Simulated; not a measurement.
# interstitial Al in Si: molecular dynamics, part 2 of 4

Aim: see whether the interstitial stays in its void or moves on. The start is relaxed first. Runs: 300 steps of 3 fs under a Langevin thermostat at 900 K; 170 steps of 18 fs under a Langevin thermostat at 1260 K. The host cell (diamond) has 16 atoms; the extra atom is the last.

DFT PBEsol, plane waves, PAW, scalar-relativistic, collinear spin. Earlier steps stand in the parts before.

## 6. Frames and traces

The trajectory, every 16 steps (energies from step 0); msd is the mean square displacement from the start, the centre of mass held:

```csv
time (fs),T (K),potential energy change (meV/atom),msd Al (Å²),msd Si (Å²)
0.0,847,0.0,0.000,0.000
48.0,476,84.6,0.084,0.030
96.0,1097,84.7,0.017,0.045
144.0,811,98.0,0.008,0.091
192.0,890,131.7,0.024,0.108
240.0,848,139.4,0.161,0.114
288.0,924,150.3,0.060,0.148
336.0,852,150.1,0.061,0.153
384.0,1157,87.4,0.122,0.118
432.0,860,143.9,0.088,0.151
480.0,1017,132.2,0.233,0.147
528.0,736,121.4,0.082,0.124
576.0,892,115.9,0.108,0.092
624.0,708,95.4,0.024,0.076
672.0,813,91.6,0.152,0.075
720.0,742,112.5,0.266,0.126
768.0,842,108.8,0.160,0.136
816.0,633,153.1,0.153,0.146
864.0,830,153.5,0.003,0.177
900.0,952,133.9,0.046,0.177
```

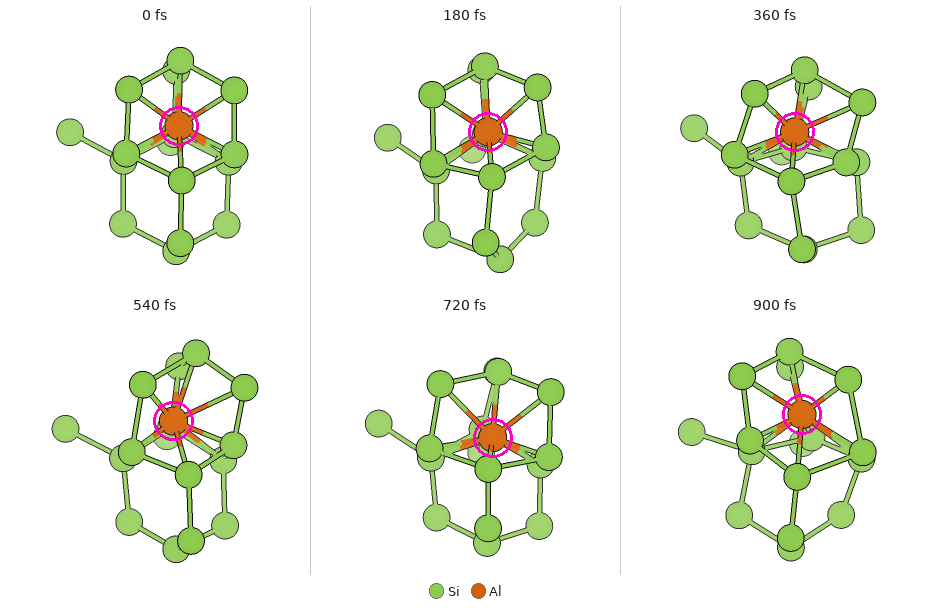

Six frames of the run, seen from a free direction. Each atom of the cell is drawn once, at one copy chosen for all pictures, so bonds across the cell's faces may be missing. Atoms are followed across the cell's faces. Sticks are the contacts of the first frame, kept unless stretched by 40 %.

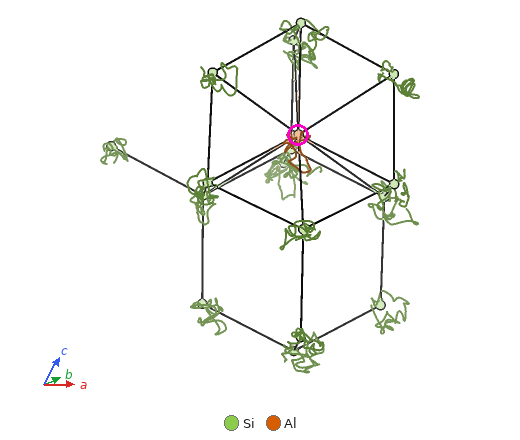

The track of every atom over the whole run, drawn from its starting place (pale balls).

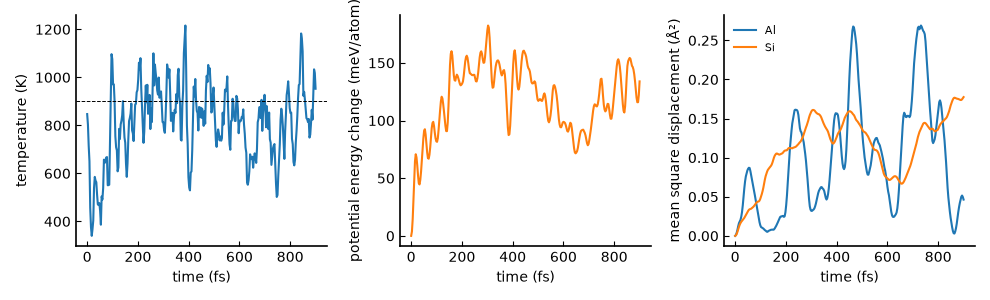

Traces against time; each panel has its own scale. The dashed line is the set temperature.

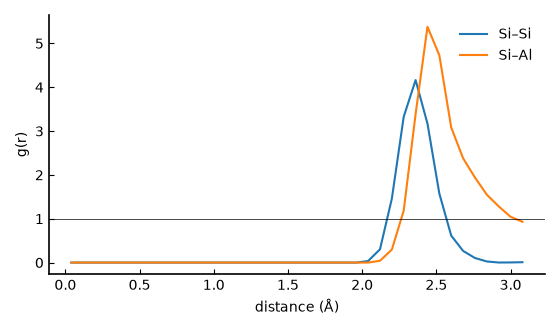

Pair distribution functions over the second half of the run, in bins of 0.08 Å, lightly smoothed, out to 3.1 Å.

First peaks of g(r) (not always the tallest), and, where a minimum follows, the mean number of second-named atoms round a first-named one up to the next minimum:

```csv
pair,peak (Å),height,minimum (Å),neighbours
Si–Si,2.36,4.2,-,-
Si–Al,2.44,5.4,-,-
```

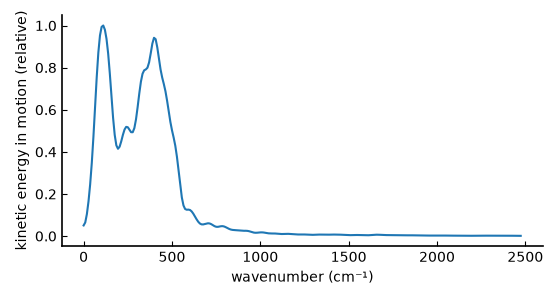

Power spectrum of the mass-weighted velocities; a run of 900 fs resolves no finer than about 74 cm⁻¹.

Maxima of the velocity power spectrum (cm⁻¹, relative height; resolution about 74 cm⁻¹): 110 (100), 240 (52), 400 (94).

## 7. Positions and forces

Positions (Å) and forces (eV/Å):

```xyz
17
Lattice="0.000 5.430 5.430 5.430 0.000 5.430 5.430 5.430 0.000" Properties=species:S:1:pos:R:3:forces:R:3 pbc="T T T" time_fs=150.0 T=728 dE=2.2273
Si    0.131    0.028   -0.317   -0.716   -0.621    0.244
Si    1.333    1.377    1.158   -2.004    0.930    0.006
Si    2.762    2.838    0.207    0.432   -0.088   -1.085
Si    4.106    4.336    1.490    2.780   -0.601   -1.861
Si    2.160    0.161    2.767    2.643   -1.184    0.877
Si    4.000    1.306    3.885    0.085    0.400   -0.234
Si    5.518    2.820    2.689   -1.137    0.448    1.680
Si    6.773    4.132    4.333   -1.503    0.257   -0.062
Si   -0.371    2.528    2.635    0.567    0.453   -1.008
Si    1.315    3.742    3.915   -0.390   -0.297    0.453
Si    2.455    5.053    2.548   -1.223    2.570    0.947
Si    3.760    6.542    3.936   -0.501    0.153    0.835
Si    2.784    2.619    5.466   -0.412   -0.316   -1.270
Si    3.641    4.132    6.878    1.130    0.994    0.946
Si    5.203    5.561    5.615    0.138   -1.331   -0.095
Si    6.827    6.901    6.904    0.396   -1.759   -0.308
Al    5.226    8.088    5.416   -0.285   -0.007   -0.065
17
Lattice="0.000 5.430 5.430 5.430 0.000 5.430 5.430 5.430 0.000" Properties=species:S:1:pos:R:3:forces:R:3 pbc="T T T" time_fs=300.0 T=813 dE=3.0259
Si   -0.284    0.046    0.170   -0.362   -0.164    2.038
Si    1.340    1.532    1.169   -1.557   -0.669    1.208
Si    2.304    2.800   -0.368    1.707   -0.400   -0.538
Si    3.821    3.581    1.459   -1.406    1.956    0.221
Si    2.739    0.597    2.788   -0.384   -0.378    1.010
Si    4.164    1.742    4.495    0.554   -1.027   -2.059
Si    5.444    2.703    2.844   -0.205    0.870    0.717
Si    6.607    4.393    3.935   -0.296    1.317   -0.113
Si   -0.166    2.682    2.705   -0.084    0.194    0.175
Si    1.199    4.319    4.415    1.755   -0.666   -1.651
Si    2.304    5.112    2.555    0.537    0.037   -0.173
Si    3.676    6.572    3.835   -0.308    0.791   -0.089
Si    2.491    2.567    5.569   -1.549    2.267    2.304
Si    3.620    4.153    7.239    0.718   -0.907   -1.781
Si    4.855    5.289    5.387    0.544   -0.234    0.806
Si    6.359    6.660    6.863    0.738   -1.341   -1.046
Al    5.212    8.180    5.289   -0.402   -1.647   -1.028
17
Lattice="0.000 5.430 5.430 5.430 0.000 5.430 5.430 5.430 0.000" Properties=species:S:1:pos:R:3:forces:R:3 pbc="T T T" time_fs=450.0 T=831 dE=2.6799
Si   -0.449    0.369    0.075   -0.840   -0.617   -0.257
Si    0.886    1.499    1.455    1.100    0.572    0.710
Si    2.391    2.429   -0.186    0.635   -0.569    0.363
Si    3.834    3.917    0.939   -1.039    1.236    1.145
Si    2.270    0.044    2.970   -1.535    1.743    0.544
Si    3.494    1.592    4.217    1.194    0.214   -1.155
Si    5.088    2.642    2.476    0.085   -0.593    1.636
Si    6.516    3.838    4.070   -1.721    0.606   -0.734
Si   -0.370    3.294    2.437    1.135   -0.499    1.051
Si    0.935    4.387    4.327    1.335    0.241   -1.859
Si    2.621    5.243    2.628   -0.101   -0.871    0.381
Si    3.931    6.951    3.556   -0.800   -0.209    0.435
Si    2.429    2.758    5.875    0.507    1.221   -0.359
Si    3.516    4.633    6.816    0.928   -1.008   -1.748
Si    5.017    5.509    5.209    0.456   -1.033   -0.442
Si    6.598    6.441    6.728   -0.430   -0.437    1.361
Al    5.466    7.941    5.378   -0.910    0.005   -1.073
17
Lattice="0.000 5.430 5.430 5.430 0.000 5.430 5.430 5.430 0.000" Properties=species:S:1:pos:R:3:forces:R:3 pbc="T T T" time_fs=600.0 T=820 dE=1.6807
Si   -0.157    0.215    0.422   -2.169   -2.111   -1.300
Si    0.958    1.746    1.515    1.076    0.506    0.761
Si    2.398    2.848    0.062    0.575    0.242    0.682
Si    3.918    3.874    1.724   -0.354    1.065   -1.935
Si    2.278    0.133    2.585    0.595    0.207    0.743
Si    3.651    1.199    4.296    1.076   -0.507   -0.781
Si    5.181    2.605    3.056    0.476   -1.337    0.386
Si    6.590    4.187    4.094   -0.794    0.065    0.025
Si   -0.537    2.889    2.845   -0.247    0.674   -0.329
Si    0.982    4.310    4.206   -0.833    0.080    0.269
Si    2.409    5.195    2.792    0.310    1.550   -0.529
Si    3.611    6.765    4.154   -0.933   -1.059   -0.929
Si    2.257    2.663    5.269   -0.061    0.129    1.627
Si    3.543    4.113    6.683   -0.590   -0.909    0.625
Si    5.002    5.319    5.464    0.742    0.383   -0.733
Si    6.338    6.549    6.965    0.882    0.621    0.187
Al    5.167    8.017    5.348    0.249    0.402    1.232
17
Lattice="0.000 5.430 5.430 5.430 0.000 5.430 5.430 5.430 0.000" Properties=species:S:1:pos:R:3:forces:R:3 pbc="T T T" time_fs=750.0 T=510 dE=2.3164
Si   -0.460    0.064    0.083   -0.348    0.806   -0.135
Si    1.078    1.544    1.145    0.233   -0.127   -0.655
Si    2.390    2.754   -0.532   -1.836    1.091    0.952
Si    3.290    4.444    1.405    0.093   -0.382   -0.117
Si    2.401    0.077    2.333    0.291    0.477    1.682
Si    3.405    1.473    4.273    1.086   -1.268   -1.812
Si    4.782    2.760    2.625   -0.478   -0.060    2.046
Si    6.298    4.247    3.638    0.838   -0.553   -0.114
Si   -0.147    2.585    2.851   -0.072    0.276    0.284
Si    1.072    3.945    4.520   -1.809    0.864   -1.713
Si    1.861    5.491    2.898    1.105   -1.386    1.145
Si    3.653    6.538    3.909    0.577    0.245   -0.722
Si    2.477    2.873    5.816    0.332   -1.288    0.878
Si    4.098    4.120    6.909   -0.002    0.426    0.093
Si    5.200    5.494    5.281   -0.451   -0.971    0.052
Si    6.389    6.715    6.783    0.152    1.857   -0.293
Al    4.636    8.154    5.766    0.288   -0.006   -1.571
17
Lattice="0.000 5.430 5.430 5.430 0.000 5.430 5.430 5.430 0.000" Properties=species:S:1:pos:R:3:forces:R:3 pbc="T T T" time_fs=900.0 T=952 dE=2.2770
Si   -0.245    0.052   -0.392   -0.692   -0.438   -0.243
Si    1.122    1.093    1.113   -0.399    0.734    0.249
Si    2.394    2.580   -0.117   -0.124    1.268    0.981
Si    3.212    4.616    1.254    0.893   -0.793   -1.172
Si    2.398   -0.146    2.570    0.007   -0.625    0.690
Si    3.773    1.388    3.691    0.046    0.097    0.154
Si    4.665    3.335    2.690   -0.405    0.224    0.647
Si    6.429    4.034    4.178   -0.454    1.418   -0.617
Si   -0.174    2.771    2.244    0.469   -1.140    0.597
Si    1.289    3.877    3.690    0.523   -0.470    0.337
Si    2.122    5.762    2.973    0.133    1.873   -0.719
Si    3.893    7.037    3.895   -0.193   -1.286   -1.107
Si    2.502    2.489    5.332   -0.440    0.485    0.497
Si    3.824    4.095    6.567   -0.566    0.667   -1.100
Si    5.183    5.786    5.448   -0.072   -1.405    0.135
Si    6.051    7.249    7.145    1.696   -1.426   -0.487
Al    5.190    8.434    5.258   -0.421    0.816    1.158
```

Reading of run 1. Against a set 900 K the second half averages 816 K with a spread of 126 K (in equilibrium 17 atoms would scatter by about 178 K, over a far longer run). The farthest move is 0.88 Å against a mean nearest distance of 2.3 Å: a large displacement, and the run is too short to tell whether atoms leave their places. The interstitial Al17 strays up to 0.55 Å from where this run began and ends 0.23 Å from it (the host's drift taken out), so it has kept its site.

(Continued in part 3 of 4.)

Timing: 3 timed runs behind this (inputs of 17 atoms; 1 unconverged or failed) lasted 24 s to 13 min of wall time each, on one thread of AMD EPYC 9R45 (Zen 5). For example: PBEsol relaxation, 24 s; PBEsol dynamics run, 13 min. Launch command: `dft run input.yaml --threads 1 --pin off --max-ram 3072MiB --backend cpu --events-out ev --progress --plain --runs-dir out`. Each time covers all that its run computed. The machines were shared with other jobs. The program was a development build.
